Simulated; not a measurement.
# Tc(0001) / 4.5 Å / 1 layer Pd(111) / 4.5 Å / Tc(0001): current against voltage

How does Tc(0001) / 4.5 Å / 1 layer Pd(111) / 4.5 Å / Tc(0001) conduct as the bias rises, and where does the voltage fall?

Calculated with an electronic-structure code; plane-wave DFT, PBE, PAW files; density and current solved under bias between two reservoirs (Landauer), atoms on ideal sites; PAW set dft+soft_1.

### 1. The starting structure

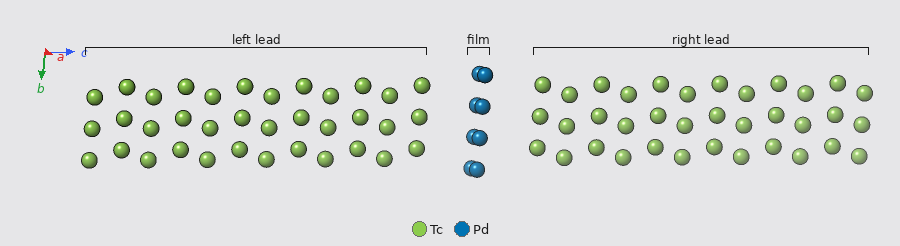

Start, viewed from the side, with the c axis across the page; technetium green, palladium blue. 1×3×1 cells are drawn. Some periodic images of atoms are drawn too.

The cell holds 25 atoms: 24 Tc and 1 Pd. Its edges and angles: a = 2.740 Å, b = 2.740 Å, c = 71.378 Å, α = 90.0°, β = 90.0°, γ = 120.0°. It derives from Tc and Pd. Regions: left lead, 12 atoms (12 Tc); right lead, 12 atoms (12 Tc); film, 1 atom (1 Pd). Vacuum lies along c.

### 2. With a voltage probe of 50 meV

The density is solved on a 8×8 mesh with one point along the slab's normal, since vacuum closes the cell; the transmission takes a finer 16×16 mesh, because tunnelling weighs small parts of the zone. The current is taken at 300 K, and the energy step of 0.036 eV resolves that Fermi function; the density is filled with the wider smearing of 0.1 eV, which the coarser mesh needs. The outer part of each lead acts as a reservoir. The middle film gets a voltage probe: a level width of 0.05 eV and a Fermi level of its own, at which no net current enters it.

input.yaml reads:

```yaml
crystal:
  lattice:
    - [2.74, 0.0, 0.0]
    - [-1.37, 2.3729096064, 0.0]
    - [0.0, 0.0, 71.378]
  atoms:
    - { symbol: Tc, position: [0.3333333333, 0.6666666667, 0.0980694332] }
    - { symbol: Tc, position: [0.6666666667, 0.3333333333, 0.1288772451] }
    - { symbol: Tc, position: [0.3333333333, 0.6666666667, 0.159685057] }
    - { symbol: Tc, position: [0.6666666667, 0.3333333333, 0.190492869] }
    - { symbol: Tc, position: [0.3333333333, 0.6666666667, 0.2213006809] }
    - { symbol: Tc, position: [0.6666666667, 0.3333333333, 0.2521084928] }
    - { symbol: Tc, position: [0.3333333333, 0.6666666667, 0.2829163047] }
    - { symbol: Tc, position: [0.6666666667, 0.3333333333, 0.3137241167] }
    - { symbol: Tc, position: [0.3333333333, 0.6666666667, 0.3445319286] }
    - { symbol: Tc, position: [0.6666666667, 0.3333333333, 0.3753397405] }
    - { symbol: Tc, position: [0.3333333333, 0.6666666667, 0.4061475525] }
    - { symbol: Tc, position: [0.6666666667, 0.3333333333, 0.4369553644] }
    - { symbol: Pd, position: [0.0, 0.0, 0.5] }
    - { symbol: Tc, position: [0.6666666667, 0.3333333333, 0.5630446356] }
    - { symbol: Tc, position: [0.3333333333, 0.6666666667, 0.5938524475] }
    - { symbol: Tc, position: [0.6666666667, 0.3333333333, 0.6246602595] }
    - { symbol: Tc, position: [0.3333333333, 0.6666666667, 0.6554680714] }
    - { symbol: Tc, position: [0.6666666667, 0.3333333333, 0.6862758833] }
    - { symbol: Tc, position: [0.3333333333, 0.6666666667, 0.7170836953] }
    - { symbol: Tc, position: [0.6666666667, 0.3333333333, 0.7478915072] }
    - { symbol: Tc, position: [0.3333333333, 0.6666666667, 0.7786993191] }
    - { symbol: Tc, position: [0.6666666667, 0.3333333333, 0.809507131] }
    - { symbol: Tc, position: [0.3333333333, 0.6666666667, 0.840314943] }
    - { symbol: Tc, position: [0.6666666667, 0.3333333333, 0.8711227549] }
    - { symbol: Tc, position: [0.3333333333, 0.6666666667, 0.9019305668] }
kpoints:
  mp_grid: { grid: [8, 8, 1] }
hamiltonian:
  xc: pbe
  pseudopotentials: { kind: paw, paw: { Pd: "soft_1/Pd.paw" } }
scf:
  occupations: { method: fermi_dirac, width: 0.1 }
  max_iter: 80
output:
  current_voltage:
    leads: [[5, 7], [18, 20]]
    bias: [0.5]
    kmesh: [16, 16]
    de: 0.036
    electrode_ends: [11, 13]
    voltage_probe: { sites: [12, 12], broadening: 0.05 }
  write_potential: true
  write_density: true
  volumetric_format: npy
```

Run with:

```console
$ dft run input.yaml --threads 4 --pin off --max-ram 15360MiB --backend cpu --events-out ev --progress --plain --runs-dir out
```

Numbers of over 12 decimals in the logs are rounded to 6 here.

Log:

```text
Engine: dft, aarch64-unknown-linux-gnu
Pseudopotentials: kind: paw
Pseudopotential: Tc, paw, valence charge 15, recommended cutoff 500 eV (normal), Tc.paw
Pseudopotential: Pd, paw, valence charge 18, recommended cutoff 420 eV (normal), soft_1/Pd.paw
Functional definition: PBE
  parameter kappa = 0.804
  parameter beta = 0.066725
  exchange = pbe_x(kappa = kappa, mu = beta*pi^2/3)
  correlation = pbe_c(beta = beta)
Crystal: 25 atoms, lattice volume = 464.084 Å³
Basis set: ecut = 500 eV, 11421 PW (Γ)
Bands: 227, of which v1, the nominal top of the filled ones, is band 189 counted from 1 (188 counted from 0)
Symmetry: 12 space group operations
Space group: P-6m2 (ITA 187), of the structure as read, at distance tolerance 7.7e-5 Å
k-points: 10 of 64 (time reversal used)
Non-local potential: Tc, projectors of the file, l = 0: 3, l = 1: 3, l = 2: 2, l = 3: 2
Non-local potential: Pd, projectors of the file, l = 0: 2, l = 1: 2, l = 2: 2, l = 3: 1
PAW form: soft (Blöchl's): semilocal exchange-correlation on the pseudo side does not see the compensation charge
PAW one-centre angular grid: Tc, 590 points (default); XC on 64 Gauss nodes
PAW one-centre angular grid: Pd, 590 points (default); XC on 64 Gauss nodes
Initial wavefunctions: pseudopotential atomic-orbital guess
Functional: x = pbe(κ = 0.804, μ = 0.219515), c = pbe(β = 0.066725)
SCF iter   1: F=—  HF=-136572.960694 eV  |F-HF|=—  |Δ(HF+E_count)|=         —  Δρ=2.12e-1  dr2=1.00e4  ethr=3.10e-3  ⟨swp⟩=6.6  Hψ=9404  notcnv=0  defer=1
preconditioner: auto → LDOS  [metal: Δε(μ)=0.007 eV  Ē_g=4.921 eV  σ=0.100 eV  W_gap=0.02  n_scr=58 (ndim 8)  ℏωp=23.0 eV  f_vac=0.186  D(μ)=23.18/eV (n_scr^D=266)  β→1.0]
SCF iter   2: F=—  HF=-156609.948901 eV  |F-HF|=—  |Δ(HF+E_count)|=    2.00e4  Δρ=2.37e0  dr2=3.56e6  ethr=3.10e-3  ⟨swp⟩=46.0  Hψ=157120  notcnv=11  defer=139  recentre
SCF iter   3: F=—  HF=-136527.014658 eV  |F-HF|=—  |Δ(HF+E_count)|=    2.01e4  Δρ=5.50e-2  dr2=2.84e2  ethr=3.10e-3  ⟨swp⟩=29.9  Hψ=57083  notcnv=0  defer=72
SCF iter   4: F=—  HF=-136522.953819 eV  |F-HF|=—  |Δ(HF+E_count)|=    4.06e0  Δρ=3.73e-2  dr2=4.09e1  ethr=3.10e-3  ⟨swp⟩=12.2  Hψ=15329  notcnv=0  defer=55
SCF iter   5: F=—  HF=-136521.794947 eV  |F-HF|=—  |Δ(HF+E_count)|=    1.16e0  Δρ=2.31e-2  dr2=3.97e0  ethr=3.10e-3  ⟨swp⟩=7.7  Hψ=6232  notcnv=0  defer=34
SCF iter   6: F=—  HF=-136521.560769 eV  |F-HF|=—  |Δ(HF+E_count)|=   2.34e-1  Δρ=1.93e-2  dr2=2.41e1  ethr=1.05e-3  ⟨swp⟩=4.4  Hψ=4840  notcnv=0  defer=34  recentre
SCF iter   7: F=—  HF=-136521.463744 eV  |F-HF|=—  |Δ(HF+E_count)|=   9.70e-2  Δρ=4.74e-3  dr2=4.32e-1  ethr=1.05e-3  ⟨swp⟩=3.8  Hψ=3495  notcnv=0  defer=24
SCF iter   8: F=—  HF=-136521.457522 eV  |F-HF|=—  |Δ(HF+E_count)|=   6.22e-3  Δρ=2.96e-3  dr2=6.73e-1  ethr=1.14e-4  ⟨swp⟩=3.0  Hψ=3125  notcnv=0  defer=18
SCF iter   9: F=—  HF=-136521.454583 eV  |F-HF|=—  |Δ(HF+E_count)|=   2.94e-3  Δρ=4.87e-4  dr2=5.43e-2  ethr=1.14e-4  ⟨swp⟩=1.5  Hψ=2311  notcnv=0  defer=14
SCF iter  10: F=—  HF=-136521.454487 eV  |F-HF|=—  |Δ(HF+E_count)|=   9.60e-5  Δρ=2.51e-4  dr2=4.73e-4  ethr=1.44e-5  ⟨swp⟩=1.9  Hψ=2417  notcnv=0  defer=14
SCF iter  11: F=—  HF=-136521.454440 eV  |F-HF|=—  |Δ(HF+E_count)|=   4.69e-5  Δρ=3.54e-5  dr2=1.39e-5  ethr=1.25e-7  ⟨swp⟩=4.0  Hψ=5106  notcnv=0  defer=14
SCF iter  12: F=—  HF=-136521.456185 eV  |F-HF|=—  |Δ(HF+E_count)|=   1.74e-3  Δρ=1.51e-5  dr2=1.93e-5  ethr=3.67e-9  ⟨swp⟩=4.3  Hψ=5327  notcnv=0  defer=14
SCF iter  13: F=—  HF=-136521.456185 eV  |F-HF|=—  |Δ(HF+E_count)|=   7.36e-9  Δρ=2.98e-6  dr2=6.44e-7  ethr=3.67e-9  ⟨swp⟩=1.4  Hψ=2397  notcnv=0  defer=14
SCF iter  14: F=-136521.456185 eV  HF=-136521.456185 eV  |F-HF|=2.10e-8  |Δ(HF+E_count)|=   8.29e-9  Δρ=8.51e-7  dr2=2.29e-8  ethr=2.65e-11  ⟨swp⟩=27.0  Hψ=14636  notcnv=0
SCF 1 converged in 14 iterations: F = -136521.456185 eV  dr2 = 2.29e-8
  greatest PAW one-centre occupation: 0.999 electrons in one spin orbital (limit 2), on the Pd atom at site 12 (counted from 0), in its partial waves of l = 0
bias +0 V, iteration  1: dr2 2.48e-1 eV, mean Fermi level 16.1457 eV
bias +0 V, iteration  2: dr2 3.04e-3 eV, mean Fermi level 16.1472 eV
bias +0 V, iteration  3: dr2 6.59e-5 eV, mean Fermi level 16.1475 eV
bias +0 V, iteration  4: dr2 1.14e-5 eV, mean Fermi level 16.1475 eV
bias +0 V, iteration  5: dr2 2.08e-6 eV, mean Fermi level 16.1476 eV
bias +0 V, iteration  6: dr2 5.98e-8 eV, mean Fermi level 16.1476 eV
transmission: 147 of 1470 steps passed
transmission: 294 of 1470 steps passed
[...]
transmission: 1470 of 1470 steps passed
bias +0.5 V, iteration  1: dr2 9.67e2 eV, mean Fermi level 16.1540 eV
bias +0.5 V, iteration  2: dr2 9.38e0 eV, mean Fermi level 16.1439 eV
bias +0.5 V, iteration  3: dr2 3.32e-1 eV, mean Fermi level 16.1470 eV
bias +0.5 V, iteration  4: dr2 4.61e-3 eV, mean Fermi level 16.1484 eV
bias +0.5 V, iteration  5: dr2 2.54e-4 eV, mean Fermi level 16.1486 eV
bias +0.5 V, iteration  6: dr2 2.86e-5 eV, mean Fermi level 16.1486 eV
bias +0.5 V, iteration  7: dr2 2.81e-6 eV, mean Fermi level 16.1486 eV
bias +0.5 V, iteration  8: dr2 4.43e-7 eV, mean Fermi level 16.1486 eV
bias +0.5 V, iteration  9: dr2 4.17e-9 eV, mean Fermi level 16.1486 eV
transmission: 147 of 1470 steps passed
transmission: 294 of 1470 steps passed
[...]
transmission: 1470 of 1470 steps passed
bias +0.5 V, iteration  1: dr2 9.09e0 eV, mean Fermi level 16.1620 eV
bias +0.5 V, iteration  2: dr2 5.17e-2 eV, mean Fermi level 16.1578 eV
bias +0.5 V, iteration  3: dr2 1.91e-2 eV, mean Fermi level 16.1585 eV
bias +0.5 V, iteration  4: dr2 1.41e-3 eV, mean Fermi level 16.1584 eV
bias +0.5 V, iteration  5: dr2 4.63e-5 eV, mean Fermi level 16.1586 eV
bias +0.5 V, iteration  6: dr2 3.38e-6 eV, mean Fermi level 16.1585 eV
bias +0.5 V, iteration  7: dr2 4.48e-6 eV, mean Fermi level 16.1584 eV
bias +0.5 V, iteration  8: dr2 1.26e-7 eV, mean Fermi level 16.1585 eV
bias +0.5 V, iteration  9: dr2 2.83e-8 eV, mean Fermi level 16.1585 eV
transmission: 147 of 1470 steps passed
transmission: 294 of 1470 steps passed
[...]
transmission: 1470 of 1470 steps passed
bias +0.5 V, iteration  1: dr2 1.37e0 eV, mean Fermi level 16.1533 eV
bias +0.5 V, iteration  2: dr2 1.77e-1 eV, mean Fermi level 16.1546 eV
bias +0.5 V, iteration  3: dr2 4.33e-3 eV, mean Fermi level 16.1531 eV
bias +0.5 V, iteration  4: dr2 4.69e-4 eV, mean Fermi level 16.1529 eV
bias +0.5 V, iteration  5: dr2 5.20e-6 eV, mean Fermi level 16.1528 eV
bias +0.5 V, iteration  6: dr2 1.51e-6 eV, mean Fermi level 16.1528 eV
bias +0.5 V, iteration  7: dr2 9.34e-8 eV, mean Fermi level 16.1528 eV
transmission: 147 of 1470 steps passed
transmission: 294 of 1470 steps passed
[...]
transmission: 1470 of 1470 steps passed
WARN: The output density's exchange-correlation potential varies sharply where the density is thin. Do not read a vacuum level from v_tot or v_xc, or from such a field of the output density. On a cell that repeats whose density bears no net charge and no dipole along the vacuum's axis use v_es (v_loc + v_h of the components); under efield.dipole_correction with no amplitude use v_es + v_field, which holds any externa [...]
SCF converged after 14 iterations
Free energy (F): -136521.456185 eV
Harris-Foulkes:  -136521.456185 eV  (|F-HF|=2.10e-8)
Internal energy: -136520.607799 eV  (E = F + TS)
E sigma→0 (E₀):  -136521.031992 eV
Entropy (-TS):   -0.848385 eV (-33.935 meV/atom)
Fermi energy:    16.140852 eV
--- Per-component energies (eV) ---
  E_band       = -3592.360318
  E_kinetic    = 15410.967024
  E_local      = -524397.781694  (includes V_loc(G=0)·N_el)
  E_nonlocal   = 7237.072833
  E_hartree    = 254359.438725
  E_xc         = -5880.290687
  E_vxc        = -7245.668028  (∫ρ·V_xc dr)
  E_paw        = -82490.040663  (= ΣΔE_a)
  E_vpaw       = -3315.769008  (= ΣTr[D̂ρ^β])
  E_aug_tail   = -0.000553  (compensation charges beyond the density's cutoff)
  E_ewald      = 199240.027215
  E_smearing   = -0.848385  (= −TS)
  E_closure    = 0.000000  (closes the sum)
  Σ components = -136521.456185   (vs F -136521.456185, Δ=0.00e0)
--- Band table (eV; the first three rows and the last of 10) ---
  k-point 0: bands = [... 185 lower, 15.1396, 15.1396, 15.1396, 15.2460, 15.2460, 15.2460, 15.2460, 15.4783, ... 34 higher]
  k-point 1: bands = [... 185 lower, 15.2885, 15.3220, 15.3280, 15.3287, 15.4241, 15.4241, 15.4631, 15.4896, ... 34 higher]
  k-point 2: bands = [... 185 lower, 15.6042, 15.6113, 15.6996, 15.6997, 15.9063, 15.9381, 15.9381, 16.1755, ... 34 higher]
  k-point 9: bands = [... 185 lower, 16.0003, 16.0003, 16.1004, 16.1004, 16.2758, 16.2759, 16.5999, 16.6001, ... 34 higher]
--- Current–voltage curve ---
  leads      : [5, 7] from 7.00 to 31.19 and [18, 20] from 40.19 to 64.38 Å, reservoirs outside 22.39 and 48.98
  electrodes : end at 31.19 and 40.19 Å
  density    : 375 bands, filled at a thermal energy of 1.000e-1 eV; current at 300 K
  bias (V)   current (A)   every other point   every other energy   edges, levels   drop (V)   electrons moved   misfit (meV)   iterations
        +0      0.0000e0            0.0000e0             0.0000e0        0.0000e0     +0.000            0.00e0           53.5   6
      +0.5     2.2549e-6           1.7497e-6            2.2626e-6       4.7473e-8     +0.470           2.93e-3           62.6   25
  At 0 V the conductance is 4.8142e-6 S, 7.4044e13 S/m².
```

It took 32 min on 4 threads of Arm Neoverse V1, shared host; peak memory 5.4 GiB.

This step gave:

- free energy: -136521.4562 eV
- energy at zero smearing: -136521.0320 eV
- Fermi energy: 16.14 eV
- conductance at 0 V: 7.40e13 S/m²
- conductance at 0 V per cell: 0.06213 G₀
- current at 0.5 V: 2.25e-6 A
- voltage drop at 0.5 V: 0.4696 V
- cell area: 6.502 Å²
- I/V at the lowest positive bias, per cell: 0.05820 G₀

Cell area 6.502 Å². Table of current through one cell, I by bias:

```
bias (V)  current through one cell, I (μA)
   0.000                                 0
   0.500                              2.25
```

Curves for up to five of the biases; the window between the two Fermi levels is ±V/2. The transmission per spin, zone mean by energy, zero at the mean Fermi level; read off at these points:

| energy (eV) | 0 V | 0.5 V |
| --- | --- | --- |
| -0.540 | - | 0.0288 |
| -0.432 | - | 0.0394 |
| -0.288 | 0.0562 | 0.0405 |
| -0.180 | 0.0591 | 0.0398 |
| -0.144 | 0.0816 | 0.0485 |
| -0.072 | 0.0464 | 0.0311 |
| 0.000 | 0.0688 | 0.0197 |
| 0.072 | 0.0697 | 0.0556 |
| 0.180 | 0.0878 | 0.0408 |
| 0.216 | 0.0894 | 0.0377 |
| 0.288 | 0.0819 | 0.0428 |
| 0.432 | - | 0.0245 |
| 0.540 | - | 0.0378 |

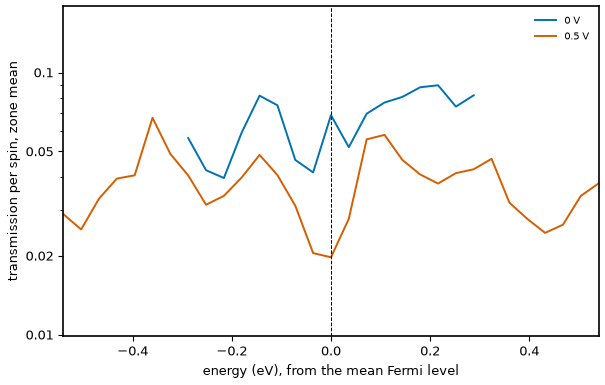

Transmission per spin, zone mean, plotted against energy.

The open channels of the leads at 0 V, zone mean by energy, zero at the Fermi level:

| energy (eV) | channels left | channels right |
| --- | --- | --- |
| -0.288 | 1.52 | 1.52 |
| -0.252 | 1.56 | 1.56 |
| -0.216 | 1.61 | 1.61 |
| -0.180 | 1.52 | 1.52 |
| -0.144 | 1.56 | 1.56 |
| -0.108 | 1.52 | 1.52 |
| -0.072 | 1.38 | 1.38 |
| -0.036 | 1.38 | 1.38 |
| 0.000 | 1.55 | 1.55 |
| 0.036 | 1.59 | 1.59 |
| 0.072 | 1.45 | 1.45 |
| 0.108 | 1.55 | 1.55 |
| 0.144 | 1.52 | 1.52 |
| 0.180 | 1.41 | 1.41 |
| 0.216 | 1.41 | 1.41 |
| 0.252 | 1.41 | 1.41 |
| 0.288 | 1.45 | 1.45 |

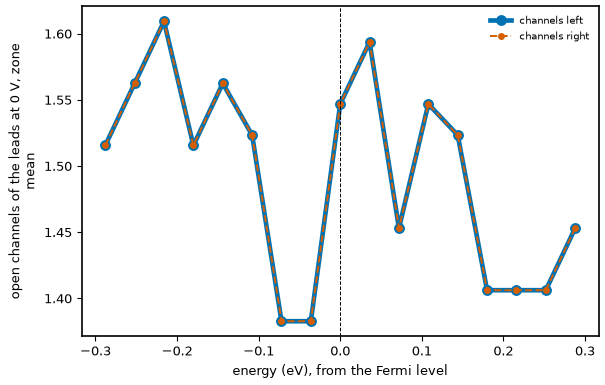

Open channels of the leads at 0 V, zone mean, plotted against energy.

Table of Hartree potential energy less that at 0 V, planar mean, 0.5 V by z:

| z (Å) | Hartree potential energy less that at 0 V, planar mean, 0.5 V (eV) |
| --- | --- |
| 5 | 0.240 |
| 10 | 0.255 |
| 15 | 0.253 |
| 20 | 0.245 |
| 25 | 0.232 |
| 30 | 0.219 |
| 35 | -0.0636 |
| 40 | -0.202 |
| 45 | -0.226 |
| 50 | -0.234 |
| 55 | -0.241 |
| 60 | -0.245 |
| 65 | -0.246 |
| 70 | -0.0620 |

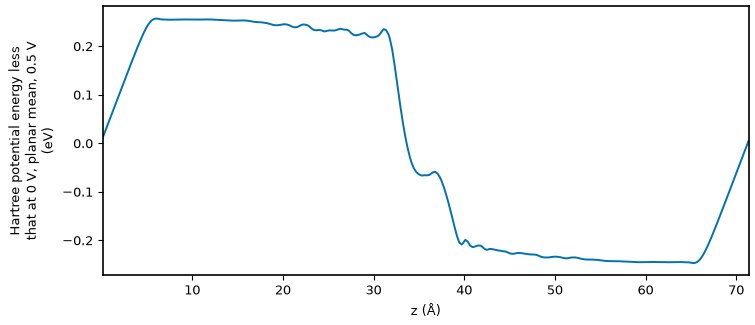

Hartree potential energy less that at 0 V, planar mean, 0.5 V against z.

The biased cycles converged, and the potential of a lead differs from one period to the next by at most 63 meV, more than the few hundredths of an eV wanted.

By hand: at 0.5 V the transmission averages 0.0385 per spin between −V/2 and V/2, so I ≈ G0 T V = 7.748×10⁻⁵ S × 0.0385 × 0.5 V = 1.5e-6 A, against 2.3e-6 A from the program's sum. The listed transmission is the coherent part alone; the rest of the current passes by way of the voltage probe.

[end of part 1 of 2]

[Logs are printed without paths, hosts, clocks, repeated set-up lines and the standing remarks that a program may print on its own settings, such as how far it seeks lower states.]

[Hosts, paths, dates, database ids (printed as entryN), source tags and the programs' standing remarks are cut or masked in the printed files.]
